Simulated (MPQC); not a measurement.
# N2 (nitrogen): levels of theory compared

Aim: a comparison of 6 runs (HF/STO-3G, HF/3-21G, HF/def2-SVP, B3LYP/6-31G, B3LYP/6-31G*, PBE0/def2-SVP) of N2 (nitrogen). 

Program for the calculation: MPQC 2.3.1.

6 further runs of the same task are left out: 1 that didn't finish, 5 set aside as unsound or not needed.

### 1 Starting point

N2 has 2 atoms, charge 0, and is taken as a singlet. SMILES: `N#N`. The coordinates come from a PBE0-D4/def2-TZVP relaxation.

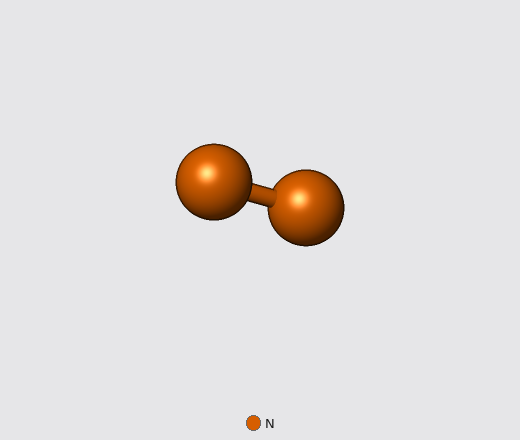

The structure, seen from a chosen angle (nitrogen orange).

### 2 Energy and gradient at HF/STO-3G (run 1)

The input, run.in:

```
% N2
molecule<Molecule>: (
  symmetry = c1
  unit = bohr
  { atoms geometry } = {
    N  [ 0.87966751  -0.28402584   0.45315632 ]
    N  [ -0.87966751   0.28402584  -0.45315632 ]
  }
)
basis<GaussianBasisSet>: (
  name = "STO-3G"
  molecule = $:molecule
  basisdir = "."
  puream = yes
)
mpqc: (
  checkpoint = no
  savestate = no
  restart = no
  do_energy = yes
  do_gradient = yes
  optimize = no
  mole<CLHF>: (
    molecule = $:molecule
    basis = $:basis
    total_charge = 0
    memory = 1000000000
    print_evals = yes
    print_npa = yes
    maxiter = 120
    value_accuracy = 1e-08
    guess_wavefunction<CLHF>: (
      molecule = $:molecule
      total_charge = 0
      memory = 1000000000
      value_accuracy = 1e-3
      basis<GaussianBasisSet>: (
        name = "STO-3G"
        molecule = $:molecule
      )
    )
  )
)
```

The basis set STO-3G is read from a file made from the Basis Set Exchange's data (not shown).

Command:

```sh
$ mpqc -o run.out run.in
```

Output:

```text
MPQC: Massively Parallel Quantum Chemistry
[...]
      CLSCF::init: total charge = 0
[...]
      nbasis = 10
[...]
      iter     1 energy = -107.3542923170 delta = 6.15424e-01
[...]
  LUMO is     8   A =   0.284948
  total scf energy = -107.4933803256
[...]
Value of the MolecularEnergy: -107.4933803256
  Gradient of the MolecularEnergy:
      1   -0.1556561034
      2    0.0502580293
      3   -0.0801854635
      4    0.1556561034
      5   -0.0502580293
      6    0.0801854635
  Function Parameters:
    value_accuracy    = 4.067796e-14 (1.000000e-08) (computed)
    gradient_accuracy = 4.067796e-12 (1.000000e-06) (computed)
    hessian_accuracy  = 0.000000e+00 (1.000000e-04)
[...]
      symmetry = c1
[...]
```

It took 0.12 s on 1 thread of Arm Neoverse N1, shared host.

### 3 Energy and gradient at HF/3-21G (run 2)

The input, run.in:

```
molecule<Molecule>: (
   symmetry = c1
   unit = angstrom
   { atoms geometry } = {
      N  [ 0.465500    -0.150300     0.239800 ]
      N  [ -0.465500     0.150300    -0.239800 ]
   }
)
basis<GaussianBasisSet>: (
   name = "3-21G"
   molecule = $:molecule
   basisdir = "."
   puream = yes
)
mpqc: (
   checkpoint = no
   savestate = no
   restart = no
   do_energy = yes
   do_gradient = yes
   optimize = no
   mole<CLHF>: (
      molecule = $:molecule
      basis = $:basis
      total_charge = 0
      memory = 1000000000
      print_evals = yes
      print_npa = yes
      maxiter = 120
      value_accuracy = 1e-08
      guess_wavefunction<CLHF>: (
         molecule = $:molecule
         total_charge = 0
         memory = 1000000000
         value_accuracy = 1e-3
         basis<GaussianBasisSet>: (
            name = "STO-3G"
            molecule = $:molecule
         )
      )
   )
)
```

The basis set 3-21G is read from a file made from the Basis Set Exchange's data (not shown).

Command:

```sh
$ mpqc run.in > run.out
```

Output:

```text
MPQC: Massively Parallel Quantum Chemistry
[...]
      CLSCF::init: total charge = 0
[...]
      nbasis = 10
[...]
      iter     1 energy = -107.3542923237 delta = 6.15424e-01
[...]
  LUMO is     8   A =   0.182192
  total scf energy = -108.3008099897
[...]
Value of the MolecularEnergy: -108.3008099897
  Gradient of the MolecularEnergy:
      1    0.0191505777
      2   -0.0061833122
      3    0.0098653245
      4   -0.0191505777
      5    0.0061833122
      6   -0.0098653245
  Function Parameters:
    value_accuracy    = 3.359498e-09 (1.000000e-08) (computed)
    gradient_accuracy = 3.359498e-07 (1.000000e-06) (computed)
    hessian_accuracy  = 0.000000e+00 (1.000000e-04)
[...]
      symmetry = c1
[...]
```

It took 0.14 s on 1 thread of Arm Neoverse N1, shared host.

Runs 3 to 5 aren't shown in full; the table further down has their settings and results.

### 4 Energy and gradient at PBE0/def2-SVP (run 6)

The input, mol.in:

```
% N2
molecule<Molecule>: (
  symmetry = c1
  unit = bohr
  { atoms geometry } = {
    N  [ 0.87966751    -0.28402584     0.45315632 ]
    N  [ -0.87966751     0.28402584    -0.45315632 ]
  }
)
basis<GaussianBasisSet>: (
  name = "def2-SVP"
  molecule = $:molecule
  basisdir = "."
  puream = yes
)
mpqc: (
  checkpoint = no
  savestate = no
  restart = no
  do_energy = yes
  do_gradient = yes
  optimize = no
  mole<CLKS>: (
    molecule = $:molecule
    basis = $:basis
    total_charge = 0
    memory = 1000000000
    print_evals = yes
    print_npa = yes
    maxiter = 120
    value_accuracy = 1e-08
    functional<SumDenFunctional>: (
      a0 = 0.25
      coefs = [ 0.75 1 ]
      funcs: [ <PBEXFunctional>: () <PBECFunctional>: () ]
    )
    integrator<RadialAngularIntegrator>: ( grid = xfine )
    guess_wavefunction<CLHF>: (
      molecule = $:molecule
      total_charge = 0
      memory = 1000000000
      value_accuracy = 1e-3
      basis<GaussianBasisSet>: (
        name = "STO-3G"
        molecule = $:molecule
      )
    )
  )
)
```

The basis set def2-SVP is read from a file made from the Basis Set Exchange's data (not shown).

Command:

```sh
$ mpqc mol.in > mol.out
```

Output:

```text
MPQC: Massively Parallel Quantum Chemistry
[...]
      CLSCF::init: total charge = 0
[...]
      nbasis = 10
[...]
      iter     1 energy = -107.3542923170 delta = 6.15424e-01
[...]
  Integrated electron density error = 0.000070232955
  iter     1 energy = -109.1560279775 delta = 1.95466e-01
  Integrated electron density error = 0.000000845737
  iter     2 energy = -109.3074827849 delta = 4.53681e-02
[...]
  Integrated electron density error = 0.000000021821
  iter    10 energy = -109.3149294758 delta = 5.68637e-08
  Integrated electron density error = 0.000000021821
  iter    11 energy = -109.3149294758 delta = 1.92981e-08
  Integrated electron density error = 0.000000021821
  iter    12 energy = -109.3149294758 delta = 1.33077e-08
[...]
  LUMO is     8   A =  -0.008571
  total scf energy = -109.3149294758
[...]
  Integrated electron density error = 0.000000021557
  Total Gradient:
[...]
Value of the MolecularEnergy: -109.3149294758
  Gradient of the MolecularEnergy:
      1   -0.0230944421
      2    0.0074565438
      3   -0.0118979129
      4    0.0230944421
      5   -0.0074565438
      6    0.0118979129
  Closed Shell Kohn-Sham (CLKS) Parameters:
    Function Parameters:
      value_accuracy    = 8.665691e-09 (1.000000e-08) (computed)
      gradient_accuracy = 8.665691e-07 (1.000000e-06) (computed)
      hessian_accuracy  = 0.000000e+00 (1.000000e-04)
[...]
        symmetry = c1
[...]
```

Wall time 4.8 s (1 thread of Arm Neoverse N1, shared host).

### 5 All runs side by side

```csv
run,level,integration grid,starting guess,energy (Eh),HOMO energy (eV),LUMO energy (eV),HOMO–LUMO gap (eV),wall time
1,HF/STO-3G,–,STO-3G,-107.493380,-14.74,7.75,22.49,0.12 s
2,HF/3-21G,–,STO-3G,-108.300810,-16.75,4.96,21.70,0.14 s
3,HF/def2-SVP,–,STO-3G,-108.853305,-16.89,4.66,21.55,0.2 s
4,B3LYP/6-31G,xfine,STO-3G,-109.468711,-11.52,-0.75,10.77,1.7 s
5,B3LYP/6-31G* (spherical functions),xfine,STO-2G,-109.519982,-11.59,-0.42,11.17,3.3 s
6,PBE0/def2-SVP,xfine,STO-3G,-109.314929,-12.05,-0.23,11.82,4.8 s
```

### 6 What came out

| quantity | value |
| --- | --- |
| run 6: total energy | -109.31493 Eh |
| run 6: HOMO energy | -12.05 eV |
| run 6: LUMO energy | -0.23 eV |
| run 6: HOMO–LUMO gap | 11.82 eV |
| run 6: largest force on an atom | 1.390 eV/Å |

What this shows: The HOMO–LUMO gap runs from 10.77 eV (B3LYP/6-31G) to 22.49 eV (HF/STO-3G). The two ends differ in method and basis. Totals of different functionals can't be ranked against each other. In run 1 the basis is minimal, so the values are rough. All runs together took 10 s, the longest 4.8 s.
